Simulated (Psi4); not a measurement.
**O3: single-point calculation**

- system: O3, SMILES O=[O+][O-]
- method: SOS-MP2/heavy-aug-cc-pVDZ, RHF (Psi4 1.11)

The geometry comes from this level: PBE0-D4/def2-TZVP.

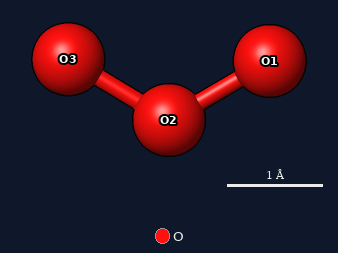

Fig. 1: The structure (ball-and-stick view, seen on its broad side; atoms are numbered from 1 in the order of the input). Bond lengths as drawn: O–O 1.24 Å.

**Input (o3.py)**
```python
import psi4

psi4.set_memory(1600000000)
psi4.set_num_threads(1)
psi4.core.set_output_file('output.dat', False)

geom = psi4.geometry("""
O      1.60381056    -1.01270423     0.77384285
O     -0.43255831    -0.60017702    -0.30122234
O     -1.17125225     1.61288125    -0.47262050
units au
""")

psi4.set_options({
    'basis': 'heavy-aug-cc-pVDZ',
    'scf_type': 'pk',
    'mp2_type': 'conv',
})

e, wfn = psi4.energy('sos-mp2', return_wfn=True)
print('E =', round(e, 9))
for k, v in sorted(psi4.core.scalar_variables().items()):
    print(f'{k:45s} {v:18.10f}')
```

Launched with:
```bash
python o3.py
```

**The program's output**
```
=> Loading Basis Set <=

    Name: HEAVY-AUG-CC-PVDZ
    Role: ORBITAL
    Keyword: BASIS

         ---------------------------------------------------------
                                   SCF
                              RHF Reference
                        1 Threads,   1525 MiB Core
         ---------------------------------------------------------

  ==> Geometry <==

    Molecular point group: cs
    Full point group: Cs

    Geometry (in Bohr), charge = 0, multiplicity = 1:

       Center              X                  Y                   Z               Mass
    ------------   -----------------  -----------------  -----------------  -----------------
         O            1.778257784094    -1.017059572726     0.000000000000    15.994914619570
         O           -0.524153215893    -0.602758204655     0.000000000000    15.994914619570
         O           -1.254104568201     1.619817777381     0.000000000000    15.994914619570

  Running in cs symmetry.

  Rotational constants: A =      3.93245  B =      0.46614  C =      0.41674 [cm^-1]
  Rotational constants: A = 117891.98521  B =  13974.45958  C =  12493.52543 [MHz]
  Nuclear repulsion =   70.641648351295615

  Charge       = 0
  Multiplicity = 1
  Electrons    = 24
  Nalpha       = 12
  Nbeta        = 12

  ==> Algorithm <==

  SCF Algorithm Type is PK.
  DIIS enabled.
  MOM disabled.
  Fractional occupation disabled.
  Guess Type is SAD.
  Energy threshold   = 1.00e-08
  Density threshold  = 1.00e-08
  Integral threshold = 1.00e-12

  ==> Primary Basis <==

  Basis Set: HEAVY-AUG-CC-PVDZ
    Blend: HEAVY-AUG-CC-PVDZ
    Number of shells: 27
    Number of basis functions: 69
    Number of Cartesian functions: 75
    Spherical Harmonics?: true
    Max angular momentum: 2

  ==> Integral Setup <==

  Using in-core PK algorithm.
   Calculation information:
      Number of atoms:                   3
      Number of AO shells:              27
      Number of primitives:             75
      Number of atomic orbitals:        75
      Number of basis functions:        69

      Integral cutoff                 1.00e-12
      Number of threads:                 1

  Performing in-core PK
  Using 5834640 doubles for integral storage.
  We computed 71626 shell quartets total.
  Whereas there are 71631 unique shell quartets.

  ==> DiskJK: Disk-Based J/K Matrices <==

    J tasked:                  Yes
    K tasked:                  Yes
    wK tasked:                  No
    Memory [MiB]:             1144
    Schwarz Cutoff:          1E-12

  Minimum eigenvalue in the overlap matrix is 6.3210394855E-04.
  Reciprocal condition number of the overlap matrix is 1.1915491426E-04.
    Using symmetric orthogonalization.

  ==> Pre-Iterations <==

  SCF Guess: Superposition of Atomic Densities via on-the-fly atomic UHF (no occupation information).

   -------------------------
    Irrep   Nso     Nmo
   -------------------------
     A'        48      48
     A"        21      21
   -------------------------
    Total      69      69
   -------------------------

  ==> Iterations <==

                        Total Energy        Delta E     RMS |[F,P]|

   @RHF iter SAD:  -223.72928050716473   -2.23729e+02   0.00000e+00
   @RHF iter   1:  -224.14648467246860   -4.17204e-01   1.22158e-02 DIIS/ADIIS
   @RHF iter   2:  -224.19220278088068   -4.57181e-02   1.10317e-02 DIIS/ADIIS
   @RHF iter   3:  -224.29913407490113   -1.06931e-01   9.34977e-04 DIIS/ADIIS
   @RHF iter   4:  -224.30062733169098   -1.49326e-03   2.78920e-04 DIIS/ADIIS
   @RHF iter   5:  -224.30087357721084   -2.46246e-04   1.08066e-04 DIIS/ADIIS
   @RHF iter   6:  -224.30091780149365   -4.42243e-05   4.44082e-05 DIIS
   @RHF iter   7:  -224.30092815990224   -1.03584e-05   1.55170e-05 DIIS
   @RHF iter   8:  -224.30092933486594   -1.17496e-06   3.82946e-06 DIIS
   @RHF iter   9:  -224.30092937365018   -3.87842e-08   1.38930e-06 DIIS
   @RHF iter  10:  -224.30092937596515   -2.31498e-09   5.26979e-07 DIIS
   @RHF iter  11:  -224.30092937635737   -3.92220e-10   4.71754e-08 DIIS
   @RHF iter  12:  -224.30092937636451   -7.13385e-12   1.52610e-08 DIIS
   @RHF iter  13:  -224.30092937636465   -1.42109e-13   4.48258e-09 DIIS
  Energy and wave function converged.

  ==> Post-Iterations <==

    Orbital Energies [Eh]
    ---------------------

    Doubly Occupied:

       1Ap   -20.931328     2Ap   -20.713663     3Ap   -20.713582
       4Ap    -1.798432     5Ap    -1.466301     6Ap    -1.087651
       7Ap    -0.853282     8Ap    -0.815870     1App   -0.807521
       9Ap    -0.565943    10Ap    -0.548299     2App   -0.493937

    Virtual:

       3App   -0.033318    11Ap     0.126787    12Ap     0.130726
      13Ap     0.152913     4App    0.181384    14Ap     0.216744
      15Ap     0.227002     5App    0.235293     6App    0.247350
      16Ap     0.276742    17Ap     0.290745    18Ap     0.359624
      19Ap     0.410205    20Ap     0.420708    21Ap     0.488713
       7App    0.807479    22Ap     0.862040     8App    0.936575
      23Ap     0.984564    24Ap     1.006765    25Ap     1.047504
      26Ap     1.121199     9App    1.135042    10App    1.155179
      27Ap     1.209671    11App    1.212707    28Ap     1.218060
      29Ap     1.249696    30Ap     1.281564    12App    1.300846
      31Ap     1.305655    13App    1.360760    32Ap     1.442039
      33Ap     1.491383    14App    1.653540    15App    1.721482
      34Ap     1.777062    35Ap     1.864513    36Ap     2.294608
      37Ap     2.470668    16App    3.057816    38Ap     3.095655
      17App    3.189773    39Ap     3.216090    40Ap     3.330477
      41Ap     3.353746    42Ap     3.485686    18App    3.504169
      19App    3.548702    43Ap     3.574075    44Ap     3.642249
      45Ap     3.752058    20App    3.795331    46Ap     3.933130
      21App    4.020327    47Ap     4.331203    48Ap     4.395479

    Final Occupation by Irrep:
             Ap   App
    DOCC [    10,    2 ]
    NA   [    10,    2 ]
    NB   [    10,    2 ]

  @RHF Final Energy:  -224.30092937636465

   => Energetics <=

    Nuclear Repulsion Energy =             70.6416483512956148
    One-Electron Energy =                -448.2935371482026881
    Two-Electron Energy =                 153.3509594205424378
    Total Energy =                       -224.3009293763646497

Computation Completed

Properties will be evaluated at   0.000000,   0.000000,   0.000000 [a0]

Properties computed using the SCF density matrix

 Multipole Moments:

 ------------------------------------------------------------------------------------
     Multipole            Electronic (a.u.)      Nuclear  (a.u.)        Total (a.u.)
 ------------------------------------------------------------------------------------

 L = 1.  Multiply by 2.5417464519 to convert [e a0] to [Debye]
 Dipole X            :         -0.2040410            0.0000000           -0.2040410
 Dipole Y            :         -0.2346034            0.0000000           -0.2346034
 Dipole Z            :          0.0000000            0.0000000            0.0000000
 Magnitude           :                                                    0.3109203

 ------------------------------------------------------------------------------------

	total time  =          1 seconds =       0.02 minutes
 MINTS: Wrapper to libmints.

   Calculation information:
      Number of threads:                 1
      Number of atoms:                   3
      Number of AO shells:              27
      Number of SO shells:              27
      Number of primitives:             75
      Number of atomic orbitals:        75
      Number of basis functions:        69

      Number of irreps:                  2
      Integral cutoff                 1.00e-12
      Number of functions per irrep: [  48   21 ]

 OEINTS: Overlap, kinetic, potential, dipole, and quadrupole integrals
         stored in file 35.

      Computing two-electron integrals...done
      Computed 1453897 non-zero two-electron integrals.
        Stored in file 33.

  Module OCC Options:
  ----------------------------------------------------------------------------
  ACTIVE                        => (empty)
  BASIS_RELATIVISTIC            => (empty)
  BENCH                         => (empty)
  CACHELEVEL                    => (empty)
  CCL_ENERGY                    => (empty)
  CC_MAXITER                    => (empty)
  CC_TYPE                       => (empty)
  CEPA_OS_SCALE                 => (empty)
  CEPA_SOS_SCALE                => (empty)
  CEPA_SS_SCALE                 => (empty)
  CEPA_TYPE                     => (empty)
  CI_TYPE                       => (empty)
  CUBEPROP_BASIS_FUNCTIONS      => (empty)
  CUBEPROP_FILEPATH             => (empty)
  CUBEPROP_ISOCONTOUR_THRESHOLD => (empty)
  CUBEPROP_ORBITALS             => (empty)
  CUBEPROP_TASKS                => (empty)
  CUBIC_BASIS_TOLERANCE         => (empty)
  CUBIC_BLOCK_MAX_POINTS        => (empty)
  CUBIC_GRID_OVERAGE            => (empty)
  CUBIC_GRID_SPACING            => (empty)
  CUTOFF                        => (empty)
  DDX                           => (empty)
  DEBUG                         => (empty)
  DERTYPE                       => (empty)
  DF_BASIS_CC                   => (empty)
  DIE_IF_NOT_CONVERGED          => (empty)
  DIIS_MAX_VECS                 => (empty)
  DIIS_MIN_VECS                 => (empty)
  DKH_ORDER                     => (empty)
  DOCC                          => (empty)
  DO_DIIS                       => (empty)
  DO_LEVEL_SHIFT                => (empty)
  DO_SCS                        => (empty)
  DO_SOS                        => (empty)
  E3_SCALE                      => (empty)
  EA_POLES                      => (empty)
  EKT_EA                        => (empty)
  EKT_IP                        => (empty)
  EP_EA_POLES                   => (empty)
  EP_IP_POLES                   => (empty)
  EP_MAXITER                    => (empty)
  EXTERNAL_POTENTIAL_SYMMETRY   => (empty)
  E_CONVERGENCE                 => 1e-06           !
  FREEZE_CORE                   => (empty)
  FREEZE_CORE_POLICY            => (empty)
  FROZEN_DOCC                   => (empty)
  FROZEN_UOCC                   => (empty)
  INTEGRAL_PACKAGE              => (empty)
  IP_POLES                      => (empty)
  LEVEL_SHIFT                   => (empty)
  LITERAL_CFOUR                 => (empty)
  LS_THC_BASIS_TOLERANCE        => (empty)
  LS_THC_DF                     => (empty)
  LS_THC_PRUNING_SCHEME         => (empty)
  LS_THC_RADIAL_POINTS          => (empty)
  LS_THC_SPHERICAL_POINTS       => (empty)
  LS_THC_S_EPSILON              => (empty)
  LS_THC_WEIGHTS_TOLERANCE      => (empty)
  MAT_NUM_COLUMN_PRINT          => (empty)
  MAX_MOGRAD_CONVERGENCE        => (empty)
  MAX_RADIAL_MOMENT             => (empty)
  MBIS_D_CONVERGENCE            => (empty)
  MBIS_MAXITER                  => (empty)
  MBIS_PRUNING_SCHEME           => (empty)
  MBIS_RADIAL_POINTS            => (empty)
  MBIS_SPHERICAL_POINTS         => (empty)
  MOGRAD_DAMPING                => (empty)
  MOLDEN_WITH_VIRTUAL           => (empty)
  MO_MAXITER                    => (empty)
  MO_READ                       => (empty)
  MO_STEP_MAX                   => (empty)
  MO_WRITE                      => (empty)
  MP2_OS_SCALE                  => (empty)
  MP2_SOS_SCALE                 => (empty)
  MP2_SOS_SCALE2                => (empty)
  MP2_SS_SCALE                  => (empty)
  MP2_TYPE                      => CONV            !
  MP_TYPE                       => (empty)
  NAT_ORBS                      => (empty)
  NUM_FROZEN_DOCC               => (empty)
  NUM_FROZEN_UOCC               => (empty)
  NUM_GPUS                      => (empty)
  OCC_ORBS_PRINT                => (empty)
  OEPROP                        => (empty)
  OPT_METHOD                    => (empty)
  ORBITAL_OPTIMIZER_PACKAGE     => (empty)
  ORB_OPT                       => FALSE           !
  ORB_RESP_SOLVER               => (empty)
  ORTH_TYPE                     => (empty)
  OS_SCALE                      => (empty)
  PARENT_SYMMETRY               => (empty)
  PCG_BETA_TYPE                 => (empty)
  PCG_CONVERGENCE               => (empty)
  PCG_MAXITER                   => (empty)
  PCM                           => (empty)
  PE                            => (empty)
  PRINT                         => (empty)
  PRINT_NOONS                   => (empty)
  PROPERTIES                    => (empty)
  PROPERTIES_ORIGIN             => (empty)
  PUREAM                        => (empty)
  QC_MODULE                     => (empty)
  RAS1                          => (empty)
  RAS2                          => (empty)
  RAS3                          => (empty)
  RAS4                          => (empty)
  RELATIVISTIC                  => (empty)
  RELAXED                       => (empty)
  REMP_A                        => (empty)
  RESTRICTED_DOCC               => (empty)
  RESTRICTED_UOCC               => (empty)
  RMS_MOGRAD_CONVERGENCE        => (empty)
  R_CONVERGENCE                 => (empty)
  SCF_TYPE                      => PK              !
  SCREENING                     => (empty)
  SCS_TYPE                      => (empty)
  SOCC                          => (empty)
  SOS_TYPE                      => (empty)
  SPIN_SCALE_TYPE               => SOS             !
  SS_SCALE                      => (empty)
  SYMMETRIZE                    => (empty)
  TPDM_ABCD_TYPE                => (empty)
  WFN                           => (empty)
  WFN_TYPE                      => OMP2            !
  WRITER_FILE_LABEL             => (empty)
  ZORA_BASIS_TOLERANCE          => (empty)
  ZORA_NR_DEBUG                 => (empty)
  ZORA_PRUNING_SCHEME           => (empty)
  ZORA_RADIAL_POINTS            => (empty)
  ZORA_SPHERICAL_POINTS         => (empty)

 ==============================================================================
 ==============================================================================
 ==============================================================================

                             MP2

 ==============================================================================
 ==============================================================================
 ==============================================================================

	MO spaces per irreps...

	IRREP   FC    OCC   VIR  FV
	==============================
	  A'     0    10    38    0
	  A"     0     2    19    0
	==============================

	Memory is   1600 MB
	Cost of iabc is      8 MB
	Cost of abcd is     40 MB
	Switching to the incore algorithm for iabc..
	Switching to the incore algorithm for abcd..

	Computing MP2 energy using SCF MOs (Canonical MP2)...
	==============================================================================
	Nuclear Repulsion Energy (a.u.)    :    70.64164835129561
	SCF Energy (a.u.)                  :  -224.30092937636465
	REF Energy (a.u.)                  :  -224.30092937636465
	Alpha-Alpha Contribution (a.u.)    :    -0.09169148784398
	Alpha-Beta Contribution (a.u.)     :    -0.47485143046660
	Beta-Beta Contribution (a.u.)      :    -0.09169148784398
	Scaled_SS Correlation Energy (a.u.):    -0.06112765856265
	Scaled_OS Correlation Energy (a.u.):    -0.56982171655992
	SCS-MP2 Total Energy (a.u.)        :  -224.93187875148723
	SOS-MP2 Total Energy (a.u.)        :  -224.87075109292456
	SCSN-MP2 Total Energy (a.u.)       :  -224.62368341357546
	SCS-MP2-VDW Total Energy (a.u.)    :  -225.00043069520589
	SOS-PI-MP2 Total Energy (a.u.)     :  -224.96572137901788
	MP2 Correlation Energy (a.u.)      :    -0.65823440615455
	MP2 Total Energy (a.u.)            :  -224.95916378251920
	==============================================================================

	total time  =          0 seconds =       0.00 minutes
```

**Standard output**
```
E = -224.870751093
CURRENT CORRELATION ENERGY                         -0.5698217166
CURRENT ENERGY                                   -224.8707510929
CURRENT REFERENCE ENERGY                         -224.3009293764
DD SOLVATION ENERGY                                 0.0000000000
HF KINETIC ENERGY                                 223.9830519959
HF POTENTIAL ENERGY                              -448.2839813722
HF TOTAL ENERGY                                  -224.3009293764
HF VIRIAL RATIO                                     2.0014192028
MP2 CORRELATION ENERGY                             -0.6582344062
MP2 DOUBLES ENERGY                                 -0.6582344062
MP2 OPPOSITE-SPIN CORRELATION ENERGY               -0.4748514305
MP2 SAME-SPIN CORRELATION ENERGY                   -0.1833829757
MP2 SINGLES ENERGY                                  0.0000000000
MP2 TOTAL ENERGY                                 -224.9591637825
NUCLEAR REPULSION ENERGY                           70.6416483513
ONE-ELECTRON ENERGY                              -448.2935371482
PCM POLARIZATION ENERGY                             0.0000000000
PE ENERGY                                           0.0000000000
SCF ITERATION ENERGY                             -224.3009293764
SCF ITERATIONS                                     13.0000000000
SCF TOTAL ENERGY                                 -224.3009293764
SCS(N)-MP2 CORRELATION ENERGY                      -0.3227540372
SCS(N)-MP2 TOTAL ENERGY                          -224.6236834136
SCS-MP2 CORRELATION ENERGY                         -0.6309493751
SCS-MP2 TOTAL ENERGY                             -224.9318787515
SCS-MP2-VDW CORRELATION ENERGY                     -0.6995013188
SCS-MP2-VDW TOTAL ENERGY                         -225.0004306952
SOS-MP2 CORRELATION ENERGY                         -0.5698217166
SOS-MP2 TOTAL ENERGY                             -224.8707510929
SOS-PI-MP2 CORRELATION ENERGY                      -0.6647920027
SOS-PI-MP2 TOTAL ENERGY                          -224.9657213790
TWO-ELECTRON ENERGY                               153.3509594205
```

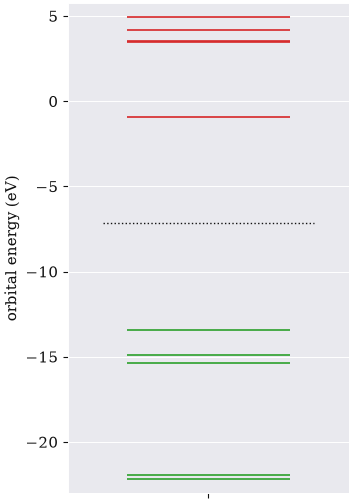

Fig. 2: Orbital energies near the frontier (SCF reference); the dotted line parts filled from empty levels, and levels within 0.02 eV of each other stand side by side. Highest filled −13.44 eV, lowest empty −0.91 eV, 12.53 eV apart.

**Key numbers**

```csv
quantity,value
outcome,converged
total energy,−224.870751 hartree
SCF energy,−224.300929 hartree
MP2 energy,−224.959164 hartree
correlation energy,−0.569822 hartree
basis functions,69
HOMO of the SCF reference,−13.44 eV
LUMO of the SCF reference,−0.91 eV
hardware,"1 thread of AMD EPYC (Zen 3), 24 GiB of memory available, shared host"
wall time,3.3 s
peak memory,0.24 GiB
```
